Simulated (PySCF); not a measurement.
## Electronic structure of C$_{6}$H$_{13}$FOSi in real space

```yaml
atoms:
  - { symbol: C, position_ang: [-2.2434, -1.5668, -0.2460] }
  - { symbol: Si, position_ang: [-1.1804, 0.0075, -0.2336] }
  - { symbol: C, position_ang: [-2.1936, 1.5258, -0.7613] }
  - { symbol: C, position_ang: [0.4964, -0.1445, -1.1399] }
  - { symbol: C, position_ang: [1.4520, -0.4214, 0.0217] }
  - { symbol: C, position_ang: [2.8929, -0.0255, -0.2729] }
  - { symbol: F, position_ang: [2.9878, 1.3203, -0.5377] }
  - { symbol: C, position_ang: [0.8926, 0.3295, 1.2387] }
  - { symbol: O, position_ang: [-0.5050, 0.2101, 1.2569] }
  - { symbol: H, position_ang: [-3.0596, -1.4720, 0.4624] }
  - { symbol: H, position_ang: [-2.6789, -1.7289, -1.2257] }
  - { symbol: H, position_ang: [-1.6767, -2.4535, 0.0209] }
  - { symbol: H, position_ang: [-2.5878, 1.4035, -1.7642] }
  - { symbol: H, position_ang: [-3.0375, 1.6653, -0.0936] }
  - { symbol: H, position_ang: [-1.6048, 2.4378, -0.7430] }
  - { symbol: H, position_ang: [0.7679, 0.7983, -1.6137] }
  - { symbol: H, position_ang: [0.5646, -0.9241, -1.8939] }
  - { symbol: H, position_ang: [1.4413, -1.4925, 0.2458] }
  - { symbol: H, position_ang: [3.5470, -0.2193, 0.5841] }
  - { symbol: H, position_ang: [3.2731, -0.5439, -1.1593] }
  - { symbol: H, position_ang: [1.2804, -0.0757, 2.1775] }
  - { symbol: H, position_ang: [1.1611, 1.3894, 1.1725] }
```

Geometry: GFN2-xTB.

Computed with PBE0/pcSseg-1, SCF density, gas phase, non-relativistic in PySCF 2.14.0.

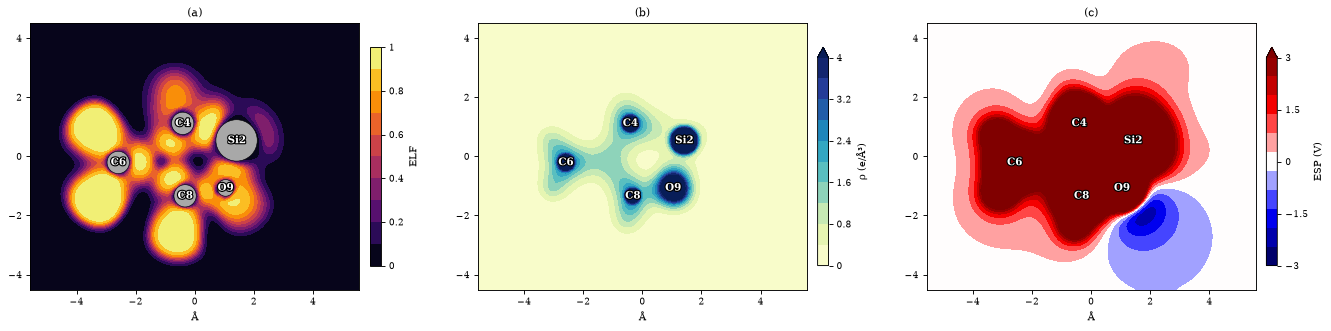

Figure 1. (a) electron localisation function; (b) electron density; (c) electrostatic potential on the plane of atoms C4, Si2 and O9. Grey discs cover the atomic cores in the ELF map.

Question: What does the map show?

Answer:
- The plane passes through Si, C and O nuclei.
- C–O (1.40 Å): the density is about 2.1 e/Å³ at the midpoint, with its minimum of 1.8 e/Å³ about 0.5 Å from C; the ELF peaks at about 0.90 between the atoms: a shared but strongly polarised pair.
- Si–O (1.65 Å): the density is about 1.1 e/Å³ at the midpoint; the ELF peaks at about 0.85 between the atoms, as expected for a polar covalent bond.
- C–Si (1.91 Å): ρ is about 0.92 e/Å³ halfway; the ELF peaks at about 0.95 between the atoms; a covalent bond.
- The ELF also peaks beside O9, away from the bonds: lone-pair regions.
- In this plane, outside the dense part of the molecule, the potential is most negative (−2.2 V) near O9.

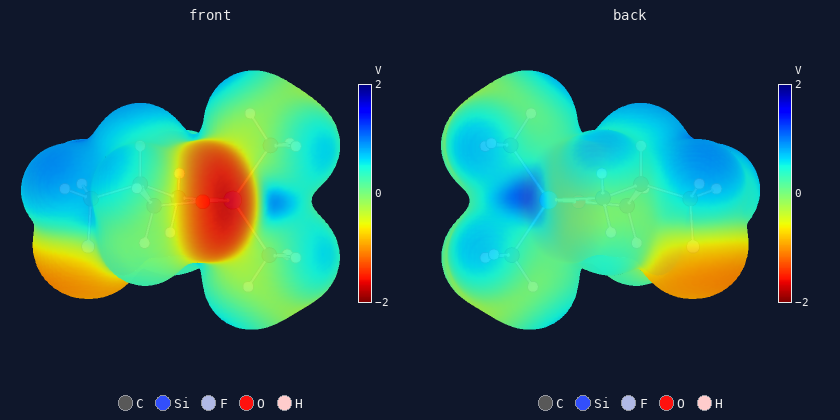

Figure 2. The electrostatic potential painted on the density surface at 0.002 e/bohr³, seen from the front and from behind; the colour scale runs from red (negative) to blue (positive).

Question: Which sites attract a positive test charge, and which a negative one?

Answer: A positive charge is drawn to the negative regions and a negative charge to the positive ones. The most negative region (about −1.6 V) lies over O9, the most positive (about +1.0 V) over Si2 and C6. O9 is a likely acceptor of a hydrogen bond.

Question: What dipole moment does the calculation give?

Answer: Its dipole moment is 1.88 D.

Timing: the PBE0/pcSseg-1 NMR shielding run behind this (22 atoms in its input) took 1.9 min (wall time) on one thread of Arm Neoverse N1, with a peak memory of 1.1 GiB. The host was shared with other jobs, which can slow a run.
